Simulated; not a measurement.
Geometry relaxation of CH$_{4}$OZn (charge −1)

CH$_{4}$OZn, charge −1, multiplicity 2, computed with PBE0/def2-SVP, UKS.

The geometry comes from this level: PBE0-D4/def2-TZVP. Figures and captions count atoms from 1; the log counts them from 0 in places.

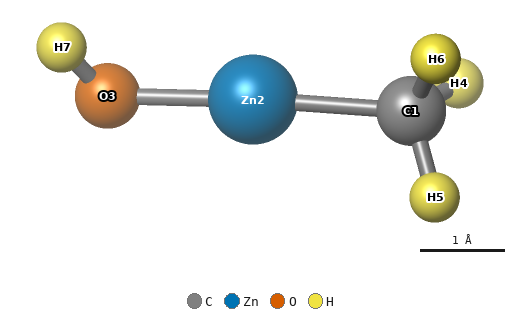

**Figure 1.** The starting structure (ball-and-stick view, seen at a tilt; atoms are numbered from 1 in the order of the input). Sticks mark near contacts. Bond lengths as drawn: C–H 1.09 Å, C–Zn 1.92 Å, H–O 0.96 Å and O–Zn 1.78 Å.

### The input
```yaml
crystal:
  periodic: [false, false, false]
  atoms:
    - {symbol: C, position_ang: [-0.984000, 0.656300, -0.330100]}
    - {symbol: Zn, position_ang: [0.573500, -0.400800, 0.047300]}
    - {symbol: O, position_ang: [2.028700, -1.399800, 0.276400]}
    - {symbol: H, position_ang: [-1.755800, 0.047700, -0.805700]}
    - {symbol: H, position_ang: [-0.734800, 1.481900, -0.999900]}
    - {symbol: H, position_ang: [-1.397000, 1.075000, 0.590000]}
    - {symbol: H, position_ang: [2.330400, -1.528500, 1.176300]}
basis:
  gaussian: {orbitals: def2-SVP}
hamiltonian: {xc: {name: PBE0}}
magnetization: {spin_polarized: true, initial_magnetization: 1}
relax: {}
total_charge: -1
```

Machine: 1 thread of Arm Neoverse V2, 24 GiB of memory available, shared host.

Run as:
```bash
dft run in.yaml --threads 1 --pin off --max-ram 3480MiB --events-out events.jsonl --progress --plain --runs-dir runs
```

### What the program printed
```
The last accepted step is kept in runs//last_step.txt (removed where the run ends without a failure and the disk answers)
Functional definition: PBE0
  name "PBE0"
  parameter a = 0.25
  parameter kappa = 0.804
  parameter beta = 0.06672455060314922
  exchange = (1 - a)*pbe_x(kappa = kappa, mu = beta*pi^2/3) + a*exact_x
  correlation = pbe_c(beta = beta)
838 factors; integrals over basis functions are off by at most 2.4e-4 eV
mean field evaluation 1: about -51544.5544 eV, gradient 3.1e1 eV
mean field evaluation 2: about -51541.4495 eV, gradient 4.3e1 eV
mean field evaluation 4: about -51548.1025 eV, gradient 1.9e0 eV
mean field evaluation 8: about -51548.1878 eV, gradient 1.3e-1 eV
mean field evaluation 16: about -51548.1879 eV, gradient 7.5e-5 eV
mean field -51548.18791609 eV, -1894.3609652995 hartree, gradient 2.0e-5 eV, S^2 0.750936; 0 other end points of the search recorded, 0 dependent functions left out
the calculation of the forces begins
reference -51548.18795691 eV, -1894.3609667997 hartree; 25, 24 occupied and 54, 55 virtual orbitals, 838 factors
relax step   1: F+E_penalty+E_count = -51548.18791609 eV  Δ(F+E_penalty+E_count) = +0.000e0 eV  max|allowed force component| = 7.954e-1 eV/Å  Δτ_max = 0.0000 Å  (32 SCF iters, accepted)
these checks for a lower state are left out or cut short: starts, cluster_reference, orbital_swaps, neighbouring_geometries, increment
838 factors; integrals over basis functions are off by at most 2.5e-4 eV
mean field -51548.26847196 eV, -1894.3639256731 hartree, gradient 8.0e-5 eV, S^2 0.751098; 0 other end points of the search recorded, 0 dependent functions left out
the calculation of the forces begins
reference -51548.26851263 eV, -1894.3639271679 hartree; 25, 24 occupied and 54, 55 virtual orbitals, 838 factors
relax step   2: F+E_penalty+E_count = -51548.26847196 eV  Δ(F+E_penalty+E_count) = -8.056e-2 eV  max|allowed force component| = 6.576e-1 eV/Å  Δτ_max = 0.0403 Å  (37 SCF iters, accepted)
these checks for a lower state are left out or cut short: starts, cluster_reference, orbital_swaps, neighbouring_geometries, increment
838 factors; integrals over basis functions are off by at most 2.7e-4 eV
mean field evaluation 32: about -51548.4083 eV, gradient 2.5e-4 eV
mean field -51548.40825884 eV, -1894.3690627461 hartree, gradient 2.0e-5 eV, S^2 0.751930; 0 other end points of the search recorded, 0 dependent functions left out
the calculation of the forces begins
reference -51548.40830006 eV, -1894.3690642612 hartree; 25, 24 occupied and 54, 55 virtual orbitals, 838 factors
relax step   3: F+E_penalty+E_count = -51548.40825884 eV  Δ(F+E_penalty+E_count) = -1.398e-1 eV  max|allowed force component| = 5.700e-1 eV/Å  Δτ_max = 0.1947 Å  (41 SCF iters, accepted)
these checks for a lower state are left out or cut short: starts, cluster_reference, orbital_swaps, neighbouring_geometries, increment
838 factors; integrals over basis functions are off by at most 2.7e-4 eV
mean field -51548.50869711 eV, -1894.3727537846 hartree, gradient 1.7e-5 eV, S^2 0.752389; 0 other end points of the search recorded, 0 dependent functions left out
the calculation of the forces begins
reference -51548.50873840 eV, -1894.3727553019 hartree; 25, 24 occupied and 54, 55 virtual orbitals, 838 factors
relax step   4: F+E_penalty+E_count = -51548.50869711 eV  Δ(F+E_penalty+E_count) = -1.004e-1 eV  max|allowed force component| = 6.296e-1 eV/Å  Δτ_max = 0.2000 Å  (39 SCF iters, accepted)
these checks for a lower state are left out or cut short: starts, cluster_reference, orbital_swaps, neighbouring_geometries, increment
838 factors; integrals over basis functions are off by at most 2.4e-4 eV
mean field -51548.65342652 eV, -1894.3780724922 hartree, gradient 4.6e-5 eV, S^2 0.752113; 0 other end points of the search recorded, 0 dependent functions left out
the calculation of the forces begins
reference -51548.65346763 eV, -1894.3780740033 hartree; 25, 24 occupied and 54, 55 virtual orbitals, 838 factors
relax step   5: F+E_penalty+E_count = -51548.65342652 eV  Δ(F+E_penalty+E_count) = -1.447e-1 eV  max|allowed force component| = 2.725e-1 eV/Å  Δτ_max = 0.2000 Å  (35 SCF iters, accepted)
these checks for a lower state are left out or cut short: starts, cluster_reference, orbital_swaps, neighbouring_geometries, increment
838 factors; integrals over basis functions are off by at most 2.4e-4 eV
mean field -51548.69335389 eV, -1894.3795397963 hartree, gradient 4.7e-5 eV, S^2 0.752120; 0 other end points of the search recorded, 0 dependent functions left out
the calculation of the forces begins
reference -51548.69339541 eV, -1894.3795413219 hartree; 25, 24 occupied and 54, 55 virtual orbitals, 838 factors
relax step   6: F+E_penalty+E_count = -51548.69335389 eV  Δ(F+E_penalty+E_count) = -3.993e-2 eV  max|allowed force component| = 4.506e-1 eV/Å  Δτ_max = 0.1936 Å  (35 SCF iters, accepted)
these checks for a lower state are left out or cut short: starts, cluster_reference, orbital_swaps, neighbouring_geometries, increment
838 factors; integrals over basis functions are off by at most 2.4e-4 eV
mean field evaluation 64: about -51548.7011 eV, gradient 3.4e-5 eV
mean field -51548.70111545 eV, -1894.3798250283 hartree, gradient 3.4e-5 eV, S^2 0.752087; 0 other end points of the search recorded, 0 dependent functions left out
the calculation of the forces begins
reference -51548.70115679 eV, -1894.3798265475 hartree; 25, 24 occupied and 54, 55 virtual orbitals, 838 factors
relax step   7: F+E_penalty+E_count = -51548.70111545 eV  Δ(F+E_penalty+E_count) = -7.762e-3 eV  max|allowed force component| = 1.103e-1 eV/Å  Δτ_max = 0.0451 Å  (37 SCF iters, accepted)
these checks for a lower state are left out or cut short: starts, cluster_reference, orbital_swaps, neighbouring_geometries, increment
838 factors; integrals over basis functions are off by at most 2.4e-4 eV
mean field -51548.70189993 eV, -1894.3798538573 hartree, gradient 1.6e-5 eV, S^2 0.752072; 0 other end points of the search recorded, 0 dependent functions left out
the calculation of the forces begins
reference -51548.70194125 eV, -1894.3798553757 hartree; 25, 24 occupied and 54, 55 virtual orbitals, 838 factors
relax step   8: F+E_penalty+E_count = -51548.70189993 eV  Δ(F+E_penalty+E_count) = -7.845e-4 eV  max|allowed force component| = 3.130e-2 eV/Å  Δτ_max = 0.0137 Å  (29 SCF iters, accepted)
these checks for a lower state are left out or cut short: starts, cluster_reference, orbital_swaps, neighbouring_geometries, increment
838 factors; integrals over basis functions are off by at most 2.4e-4 eV
mean field -51548.70197741 eV, -1894.3798567047 hartree, gradient 2.3e-5 eV, S^2 0.752075; 0 other end points of the search recorded, 0 dependent functions left out
the calculation of the forces begins
reference -51548.70201874 eV, -1894.3798582234 hartree; 25, 24 occupied and 54, 55 virtual orbitals, 838 factors
relax step   9: F+E_penalty+E_count = -51548.70197741 eV  Δ(F+E_penalty+E_count) = -7.748e-5 eV  max|allowed force component| = 1.382e-2 eV/Å  Δτ_max = 0.0035 Å  (29 SCF iters, accepted)
these checks for a lower state are left out or cut short: starts, cluster_reference, orbital_swaps, neighbouring_geometries, increment
838 factors; integrals over basis functions are off by at most 2.4e-4 eV
mean field -51548.70201062 eV, -1894.3798579250 hartree, gradient 2.6e-5 eV, S^2 0.752077; 0 other end points of the search recorded, 0 dependent functions left out
the calculation of the forces begins
reference -51548.70205194 eV, -1894.3798594436 hartree; 25, 24 occupied and 54, 55 virtual orbitals, 838 factors
relax step  10: F+E_penalty+E_count = -51548.70201062 eV  Δ(F+E_penalty+E_count) = -3.321e-5 eV  max|allowed force component| = 5.349e-3 eV/Å  Δτ_max = 0.0076 Å  (28 SCF iters, accepted)
these checks for a lower state are left out or cut short: starts, cluster_reference, orbital_swaps, neighbouring_geometries, increment
838 factors; integrals over basis functions are off by at most 2.4e-4 eV
mean field -51548.70201902 eV, -1894.3798582339 hartree, gradient 2.6e-5 eV, S^2 0.752076; 0 other end points of the search recorded, 0 dependent functions left out
the calculation of the forces begins
reference -51548.70206035 eV, -1894.3798597527 hartree; 25, 24 occupied and 54, 55 virtual orbitals, 838 factors
relax step  11: F+E_penalty+E_count = -51548.70201902 eV  Δ(F+E_penalty+E_count) = -8.406e-6 eV  max|allowed force component| = 2.103e-3 eV/Å  Δτ_max = 0.0043 Å  (28 SCF iters, accepted)
838 factors; integrals over basis functions are off by at most 2.4e-4 eV
mean field evaluation 96: about -51548.6254 eV, gradient 2.6e-1 eV
```

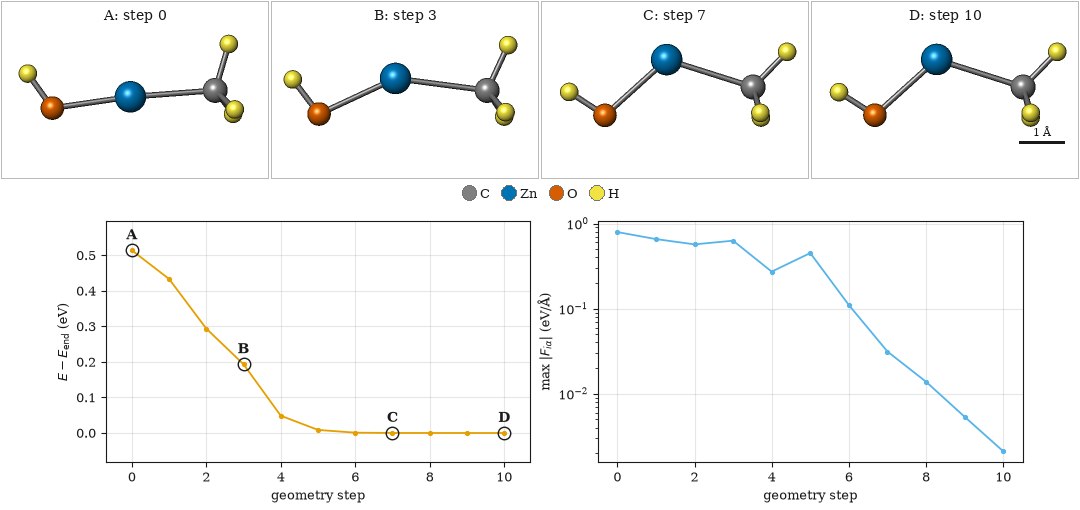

**Figure 2.** Frames of the relaxation (ball-and-stick view, seen on its broad side) above the curves, on which the letters mark them (the first geometry is step 0 here and step 1 in the log).

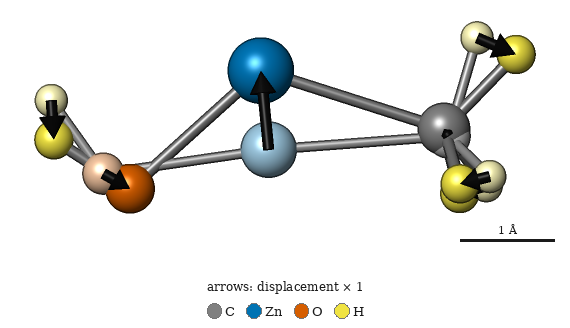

**Figure 3.** Start (faint) and end (solid) with the displacements as black arrows, at true length (ball-and-stick view, seen on its broad side). The two geometries are laid on each other by the best rigid fit. The atom that moves furthest after the best rigid fit is Zn2 (0.85 Å). By element the largest moves are Zn 0.85 Å, H 0.45 Å, O 0.33 Å, C 0.09 Å. Among the contacts that change: C1–Zn2 1.920 → 2.047 Å, Zn2–O3 1.780 → 1.883 Å, C1–H4 1.092 → 1.109 Å, O3–H7 0.958 → 0.964 Å. Among the angles that change: C1–Zn2–O3 176.0° → 120.1°, Zn2–O3–H7 117.0° → 105.0°, Zn2–C1–H6 110.6° → 116.4°. Over 10 geometry steps the energy falls by 0.514 eV. Largest force component: 0.8 eV/Å at the start, 0.0021 eV/Å at the end. (Atoms are counted from 1 in the order of the input.)

```
mean field -51548.70201902 eV, -1894.3798582339 hartree, gradient 2.6e-5 eV, S^2 0.752076; 1 other end points of the search recorded, 0 dependent functions left out
the calculation of the forces begins
reference -51548.70206035 eV, -1894.3798597527 hartree; 25, 24 occupied and 54, 55 virtual orbitals, 838 factors
Total energy: -51548.70206035 eV, -1894.3798597527 hartree
Atom 0 at    -0.960695     0.648327    -0.241689 Å, force     0.001794    -0.000774     0.002103 eV/Å
Atom 1 at     0.484363    -0.269077     0.880572 Å, force    -0.001636     0.001634    -0.001639 eV/Å
Atom 2 at     1.832742    -1.279625     0.040278 Å, force    -0.000053    -0.000770    -0.001931 eV/Å
Atom 3 at    -1.518358    -0.124430    -0.808758 Å, force     0.000643    -0.000132    -0.000060 eV/Å
Atom 4 at    -0.465306     1.303085    -0.987140 Å, force    -0.000274    -0.000094     0.000337 eV/Å
Atom 5 at    -1.696933     1.259678     0.311081 Å, force     0.000249    -0.000495    -0.000242 eV/Å
Atom 6 at     2.385186    -1.606157     0.759956 Å, force    -0.000724     0.000631     0.001432 eV/Å
Dipole moment:    -0.040733     0.050654     0.271801 e Å
```

### Trajectory as extended XYZ (Å, eV, eV/Å), 11 frames, from step=1 to step=11
```
7
Properties=species:S:1:pos:R:3:forces:R:3 step=1 energy=-51548.18792
C    -0.9840    0.6563   -0.3301   -0.2527   0.1640  -0.1471
Zn    0.5735   -0.4008    0.0473    0.1003  -0.0302   0.4351
O     2.0287   -1.3998    0.2764    0.7954  -0.6208  -0.6877
H    -1.7558    0.0477   -0.8057   -0.4508  -0.2896  -0.2622
H    -0.7348    1.4819   -0.9999    0.0849   0.4653  -0.3646
H    -1.3970    1.0750    0.5900   -0.2202   0.2196   0.4641
H     2.3304   -1.5285    1.1763   -0.0570   0.0917   0.5623
7
Properties=species:S:1:pos:R:3:forces:R:3 step=2 energy=-51548.26847
C    -0.9962    0.6645   -0.3339   -0.2551   0.1621  -0.1860
Zn    0.5873   -0.4071    0.0841   -0.0437   0.0738   0.4706
O     2.0608   -1.4230    0.2685    0.6576  -0.4992  -0.4163
H    -1.7762    0.0502   -0.8182   -0.1463  -0.0767  -0.0775
H    -0.7449    1.4978   -1.0142    0.0121   0.1479  -0.1086
H    -1.4245    1.0946    0.5883   -0.0575   0.0563   0.1154
H     2.3548   -1.5452    1.1797   -0.1671   0.1358   0.2024
7
Properties=species:S:1:pos:R:3:forces:R:3 step=3 energy=-51548.40826
C    -1.0244    0.6837   -0.3401   -0.2148   0.1343  -0.2409
Zn    0.6020   -0.3996    0.2782   -0.0194   0.0650   0.5700
O     2.1294   -1.4758    0.2185    0.0864  -0.0572   0.0360
H    -1.7988    0.0470   -0.8514    0.2968   0.2368   0.2011
H    -0.7494    1.5133   -1.0493   -0.0995  -0.3145   0.2756
H    -1.5163    1.1562    0.5534    0.2370  -0.2271  -0.4267
H     2.4185   -1.5930    1.1450   -0.2866   0.1627  -0.4151
7
Properties=species:S:1:pos:R:3:forces:R:3 step=4 energy=-51548.50870
C    -1.0183    0.6795   -0.3421   -0.3068   0.2119  -0.1359
Zn    0.5857   -0.3706    0.4754    0.0840  -0.0352   0.2753
O     2.1127   -1.4687    0.1660   -0.1271   0.1253   0.3888
H    -1.7793    0.0275   -0.8675    0.4503   0.3157   0.2766
H    -0.7232    1.4981   -1.0657   -0.1125  -0.4721   0.3858
H    -1.5617    1.1840    0.5111    0.3165  -0.3010  -0.5611
H     2.4451   -1.6179    1.0772   -0.3044   0.1554  -0.6296
7
Properties=species:S:1:pos:R:3:forces:R:3 step=5 energy=-51548.65343
C    -0.9822    0.6581   -0.3013   -0.0782   0.0793   0.2631
Zn    0.5389   -0.3331    0.6661   -0.2725   0.2098   0.2090
O     1.9770   -1.3733    0.0968    0.2050  -0.1381   0.0090
H    -1.6545   -0.0358   -0.8447    0.0012  -0.0513  -0.0139
H    -0.6104    1.3997   -1.0355    0.0753   0.0167  -0.0460
H    -1.6091    1.2148    0.4339    0.1273  -0.1380  -0.2175
H     2.4015   -1.5986    0.9389   -0.0581   0.0216  -0.2038
7
Properties=species:S:1:pos:R:3:forces:R:3 step=6 energy=-51548.69335
C    -0.9637    0.6471   -0.2561   -0.1456   0.1711  -0.0575
Zn    0.4882   -0.2900    0.8479    0.0456  -0.0380  -0.0769
O     1.8747   -1.2913    0.0404    0.1753  -0.0985   0.4506
H    -1.5618   -0.1037   -0.8224    0.0990   0.0989   0.0972
H    -0.4902    1.3209   -1.0118   -0.1092  -0.1471   0.2021
H    -1.6750    1.2548    0.3499    0.1710  -0.1288  -0.2067
H     2.3889   -1.6060    0.8064   -0.2360   0.1424  -0.4088
7
Properties=species:S:1:pos:R:3:forces:R:3 step=7 energy=-51548.70112
C    -0.9616    0.6464   -0.2406   -0.0674   0.0497   0.0005
Zn    0.4820   -0.2863    0.8753    0.0057  -0.0027  -0.0388
O     1.8520   -1.2765    0.0357   -0.1103   0.0723  -0.0401
H    -1.5330   -0.1178   -0.8078    0.0219   0.0119   0.0156
H    -0.4671    1.2994   -0.9894    0.0104  -0.0213   0.0091
H    -1.6934    1.2689    0.3112    0.0595  -0.0586  -0.0155
H     2.3821   -1.6022    0.7699    0.0801  -0.0513   0.0692
7
Properties=species:S:1:pos:R:3:forces:R:3 step=8 energy=-51548.70190
C    -0.9605    0.6460   -0.2410   -0.0095   0.0037   0.0044
Zn    0.4774   -0.2810    0.8800    0.0006   0.0008  -0.0045
O     1.8396   -1.2706    0.0360    0.0093  -0.0056   0.0313
H    -1.5264   -0.1211   -0.8069   -0.0040  -0.0099  -0.0036
H    -0.4601    1.2948   -0.9877    0.0087   0.0085  -0.0067
H    -1.6905    1.2648    0.3113   -0.0040   0.0033   0.0035
H     2.3814   -1.6011    0.7626   -0.0010  -0.0008  -0.0244
7
Properties=species:S:1:pos:R:3:forces:R:3 step=9 energy=-51548.70198
C    -0.9617    0.6472   -0.2412    0.0044  -0.0046  -0.0011
Zn    0.4782   -0.2789    0.8790    0.0029  -0.0005   0.0020
O     1.8387   -1.2733    0.0380    0.0018  -0.0010   0.0138
H    -1.5253   -0.1218   -0.8072   -0.0027  -0.0013  -0.0028
H    -0.4605    1.2966   -0.9873   -0.0013   0.0040  -0.0024
H    -1.6928    1.2646    0.3112   -0.0026   0.0029   0.0020
H     2.3844   -1.6027    0.7619   -0.0025   0.0006  -0.0114
7
Properties=species:S:1:pos:R:3:forces:R:3 step=10 energy=-51548.70201
C    -0.9611    0.6478   -0.2416    0.0053  -0.0036   0.0026
Zn    0.4820   -0.2727    0.8811   -0.0026   0.0022  -0.0045
O     1.8345   -1.2769    0.0396   -0.0006  -0.0001   0.0015
H    -1.5210   -0.1236   -0.8084    0.0003   0.0003   0.0003
H    -0.4633    1.3005   -0.9873   -0.0007   0.0005   0.0004
H    -1.6953    1.2616    0.3109   -0.0018   0.0009   0.0001
H     2.3852   -1.6050    0.7600   -0.0001  -0.0001  -0.0004
7
Properties=species:S:1:pos:R:3:forces:R:3 step=11 energy=-51548.70202
C    -0.9607    0.6483   -0.2417    0.0018  -0.0008   0.0021
Zn    0.4844   -0.2691    0.8806   -0.0016   0.0016  -0.0016
O     1.8327   -1.2796    0.0403   -0.0001  -0.0008  -0.0019
H    -1.5184   -0.1244   -0.8088    0.0006  -0.0001  -0.0001
H    -0.4653    1.3031   -0.9871   -0.0003  -0.0001   0.0003
H    -1.6969    1.2597    0.3111    0.0002  -0.0005  -0.0002
H     2.3852   -1.6062    0.7600   -0.0007   0.0006   0.0014
```

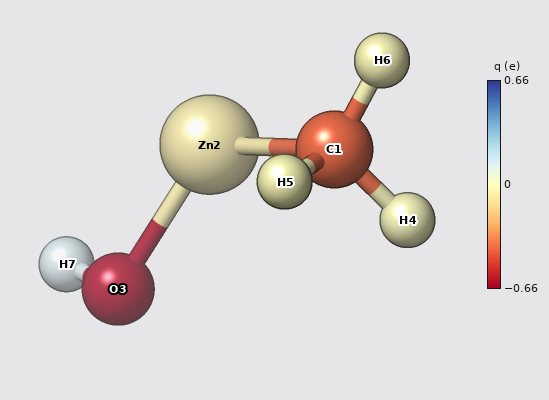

**Figure 4.** Mulliken charges, as the colour of each atom (ball-and-stick view, seen at a tilt; atoms are numbered from 1 in the order of the input). By element: C −0.41, Zn −0.06, O −0.63 and H −0.02 to +0.13 e.

### Results in brief

```tsv
quantity	value
outcome	converged
total energy	−1894.379860 hartree
basis functions	79
largest force	0.003 eV/Å
⟨S²⟩	0.752
SCF solution under orbital rotations	stable
wall time	70 s
peak memory	0.21 GiB
```
